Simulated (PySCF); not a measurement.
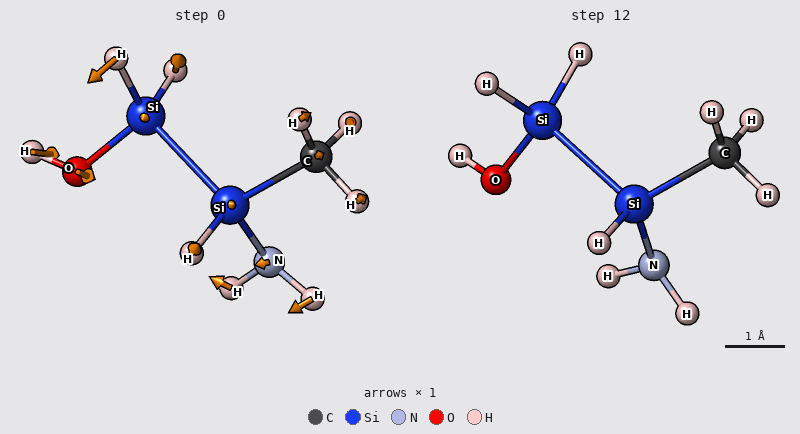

The structure of CH9NOSi2 before (left) and after (right) a relaxation, at one scale. The orange arrows give the displacements, at their true length.

Style: ball-and-stick. Shown from a free direction.

The start comes from GFN2-xTB. Its atoms were then displaced at random by about 0.01 Å.

Theory: PBE0-D3(BJ)/def2-SVP geometry optimisation, gas phase (PySCF 2.14.0, density-fitted response routines). 

Q: Describe what moved and what it gained.

A: An H atom moves most after the best rigid fit: 0.77 Å. Largest moves by element: H 0.77 Å, O 0.53 Å, N 0.28 Å, Si 0.19 Å, C 0.19 Å. Near-neighbour distances that change, for instance: O–Si 1.602 → 1.684 Å, H–Si 1.453 → 1.501 Å, C–H 1.053 → 1.101 Å, H–O 0.937 → 0.962 Å. Among the angles between lasting bonds that change: N–Si–Si 107.6° → 100.6°, C–Si–N 105.0° → 111.0°, Si–Si–H 117.7° → 112.1°. Among other motions, groups turn about Si–Si by about 30°. The energy falls by 7.66 kcal/mol in 12 geometry steps.

Cost: the PBE0-D3(BJ)/def2-SVP geometry optimisation behind this (14 atoms in its input) took 78 s of wall time on one thread of Arm Neoverse V1, with a peak memory of 0.51 GiB. The host was shared, so the time is rough.
